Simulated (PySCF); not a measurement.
# C7H9N (o-toluidine) at 6 levels

Aim: a comparison of 6 runs (BLYP/def2-SVP, M06-L/def2-SVP, PBE/def2-SVP, SVWN5/def2-SVP, r2SCAN/def2-SVP, revPBE/def2-SVP) of C7H9N (o-toluidine). Input form: a Python script.

The calculation is run with PySCF 2.14.0.

**1. The molecule**

The species is C7H9N (17 atoms), meant as a singlet with charge 0. As SMILES, `Cc1ccccc1N`. The shape is that of a PBE0-D4/def2-TZVP optimisation. This is one conformer, not always the lowest.

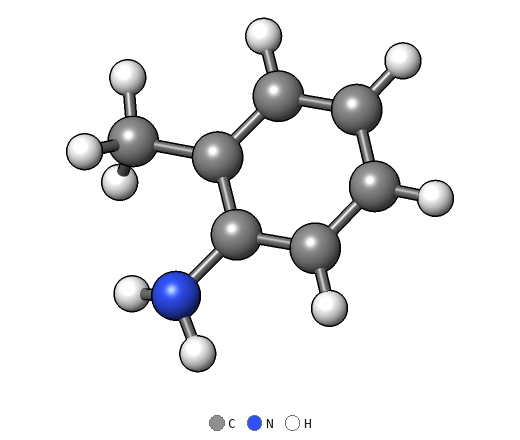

Viewed from a chosen angle; carbon grey, nitrogen blue, hydrogen white.

**2. A single-point energy at BLYP/def2-SVP (run 1)**

File run.py:

```python
from pyscf import gto, dft

mol = gto.M(
    atom='''
C      2.510255    -2.566494     1.804140
C      1.124576    -0.618885     0.295761
C      2.383153     0.964308    -1.373207
C      1.119190     2.763063    -2.799573
C     -1.478106     2.986334    -2.547237
C     -2.776707     1.436305    -0.889948
C     -1.504638    -0.371841     0.543088
N     -2.833928    -1.994927     2.115964
H      2.352085    -2.223414     3.842682
H      4.517598    -2.566607     1.339740
H      1.771902    -4.466443     1.447474
H      4.417159     0.769723    -1.557588
H      2.150754     3.971959    -4.089556
H     -2.507402     4.378495    -3.642749
H     -4.811469     1.615810    -0.696761
H     -4.570548    -1.393560     2.607444
H     -1.863950    -2.683808     3.600325
''',
    max_memory=1860,
    basis='def2-svp',
    unit='bohr',
    verbose=3,
    charge=0,
)

myscf = dft.RKS(mol, xc='blyp')
myscf.grids.level = 5
myscf.conv_tol = 1e-10
myscf.kernel()
if not myscf.converged:
    myscf = myscf.newton().run(myscf.mo_coeff, myscf.mo_occ)

e_final = myscf.e_tot
print('E = %.10f Eh' % e_final)
```

Started as:

```console
$ OMP_NUM_THREADS=1 python run.py
```

Standard output:

```text
converged SCF energy = -326.523772888273
E = -326.5237728883 Eh
```

It took 73 s on 1 thread of Intel Xeon at 2.70GHz, shared host; peak memory 1.2 GiB.

**3. A single-point energy at M06-L/def2-SVP (run 2)**

File job.py:

```python
from pyscf import gto, dft

mol = gto.M(
    atom=[
    ('C', (1.328370, -1.358130, 0.954710)),
    ('C', (0.595100, -0.327500, 0.156510)),
    ('C', (1.261110, 0.510290, -0.726670)),
    ('C', (0.592250, 1.462150, -1.481470)),
    ('C', (-0.782180, 1.580300, -1.347940)),
    ('C', (-1.469370, 0.760060, -0.470940)),
    ('C', (-0.796220, -0.196770, 0.287390)),
    ('N', (-1.499650, -1.055670, 1.119720)),
    ('H', (1.244670, -1.176580, 2.033460)),
    ('H', (2.390610, -1.358190, 0.708960)),
    ('H', (0.937650, -2.363540, 0.765970)),
    ('H', (2.337460, 0.407320, -0.824240)),
    ('H', (1.138130, 2.101870, -2.164100)),
    ('H', (-1.326860, 2.317000, -1.927660)),
    ('H', (-2.546120, 0.855050, -0.368710)),
    ('H', (-2.418630, -0.737440, 1.379800)),
    ('H', (-0.986360, -1.420210, 1.905210)),
],
    verbose=3,
    basis='def2-svp',
    max_memory=1860,
    spin=0,
)

calc0 = dft.RKS(mol)
calc0.xc = 'm06-l'
calc0.conv_tol = 1e-10
calc0.grids.level = 5
calc0.kernel()
if not calc0.converged:
    calc0 = calc0.newton().run(calc0.mo_coeff, calc0.mo_occ)

energy = calc0.e_tot
print('E(%s) = %.9f' % ('M06-L', energy))
```

Started as:

```console
$ OMP_NUM_THREADS=1 python job.py
```

Standard output:

```text
converged SCF energy = -326.646521436297
E(M06-L) = -326.646521436
```

It took 2.1 min on 1 thread of Intel Xeon at 2.70GHz, shared host; peak memory 1.2 GiB.

Run 3 isn't shown in full; the table further down has it.

**4. A single-point energy at SVWN5/def2-SVP (run 4)**

File calc.py:

```python
from pyscf import gto, dft

molecule = gto.M(
    atom=[
    ('C', (1.328370, -1.358130, 0.954710)),
    ('C', (0.595100, -0.327500, 0.156510)),
    ('C', (1.261110, 0.510290, -0.726670)),
    ('C', (0.592250, 1.462150, -1.481470)),
    ('C', (-0.782180, 1.580300, -1.347940)),
    ('C', (-1.469370, 0.760060, -0.470940)),
    ('C', (-0.796220, -0.196770, 0.287390)),
    ('N', (-1.499650, -1.055670, 1.119720)),
    ('H', (1.244670, -1.176580, 2.033460)),
    ('H', (2.390610, -1.358190, 0.708960)),
    ('H', (0.937650, -2.363540, 0.765970)),
    ('H', (2.337460, 0.407320, -0.824240)),
    ('H', (1.138130, 2.101870, -2.164100)),
    ('H', (-1.326860, 2.317000, -1.927660)),
    ('H', (-2.546120, 0.855050, -0.368710)),
    ('H', (-2.418630, -0.737440, 1.379800)),
    ('H', (-0.986360, -1.420210, 1.905210)),
],
    basis='def2-svp',
    max_memory=1860,
    verbose=3,
)

calc0 = dft.RKS(molecule)
calc0.xc = 'svwn'
calc0.conv_tol = 1e-10
calc0.grids.level = 5
calc0.kernel()
if not calc0.converged:
    calc0 = calc0.newton().run(calc0.mo_coeff, calc0.mo_occ)

e_tot = calc0.e_tot
print('E(%s) = %.9f' % ('SVWN5', e_tot))
```

Started as:

```console
$ OMP_NUM_THREADS=1 python calc.py
```

Standard output:

```text
converged SCF energy = -323.735657465543
E(SVWN5) = -323.735657466
```

It took 44 s on 1 thread of Intel Xeon at 2.70GHz, shared host; peak memory 0.91 GiB.

Run 5 isn't shown in full; the table further down has it.

**5. The energy at revPBE/def2-SVP (run 6)**

File input.py:

```python
from pyscf import gto, dft

molecule = gto.M(
    atom='''
C      2.510255    -2.566494     1.804140
C      1.124576    -0.618885     0.295761
C      2.383153     0.964308    -1.373207
C      1.119190     2.763063    -2.799573
C     -1.478106     2.986334    -2.547237
C     -2.776707     1.436305    -0.889948
C     -1.504638    -0.371841     0.543088
N     -2.833928    -1.994927     2.115964
H      2.352085    -2.223414     3.842682
H      4.517598    -2.566607     1.339740
H      1.771902    -4.466443     1.447474
H      4.417159     0.769723    -1.557588
H      2.150754     3.971959    -4.089556
H     -2.507402     4.378495    -3.642749
H     -4.811469     1.615810    -0.696761
H     -4.570548    -1.393560     2.607444
H     -1.863950    -2.683808     3.600325
''',
    verbose=3,
    max_memory=1860,
    charge=0,
    unit='bohr',
    basis='def2-svp',
)

calc0 = dft.RKS(molecule)
calc0.xc = 'revpbe'
calc0.grids.level = 5
calc0.conv_tol = 1e-10
calc0.kernel()
if not calc0.converged:
    calc0 = calc0.newton().run(calc0.mo_coeff, calc0.mo_occ)

e_final = calc0.e_tot
print('Final energy', e_final)
```

Started as:

```console
$ OMP_NUM_THREADS=1 python input.py
```

Standard output:

```text
converged SCF energy = -326.594616648586
Final energy -326.59461664858617
```

Wall time 73 s (1 thread of Intel Xeon at 2.70GHz, shared host); peak memory 1.2 GiB.

**6. All runs side by side**

| run | level | energy (Eh) | dipole moment (D) | HOMO energy (eV) | LUMO energy (eV) | wall time |
| --- | --- | --- | --- | --- | --- | --- |
| 1 | BLYP/def2-SVP | -326.523773 | 1.99 | -4.46 | -0.37 | 73 s |
| 2 | M06-L/def2-SVP | -326.646521 | 1.99 | -4.87 | -0.43 | 2.1 min |
| 3 | PBE/def2-SVP | -326.261379 | 2.03 | -4.66 | -0.57 | 72 s |
| 4 | SVWN5/def2-SVP | -323.735657 | 2.09 | -4.81 | -0.76 | 44 s |
| 5 | r2SCAN/def2-SVP | -326.490776 | 2.00 | -4.89 | -0.46 | 2.1 min |
| 6 | revPBE/def2-SVP | -326.594617 | 2.01 | -4.62 | -0.51 | 73 s |

**7. What came out**

```
            quantity          value
 run 6: total energy  -326.59462 Eh
run 6: dipole moment         2.01 D
  run 6: HOMO energy       -4.62 eV
  run 6: LUMO energy       -0.51 eV
run 6: HOMO–LUMO gap        4.11 eV
```

In words: The dipole moment (its size) runs from 1.99 D (BLYP/def2-SVP) to 2.09 D (SVWN5/def2-SVP). The HOMO–LUMO gap runs from 4.05 eV (SVWN5/def2-SVP) to 4.44 eV (M06-L/def2-SVP). Totals of different functionals can't be ranked against each other. All runs together took 8.6 min, the longest 2.1 min.
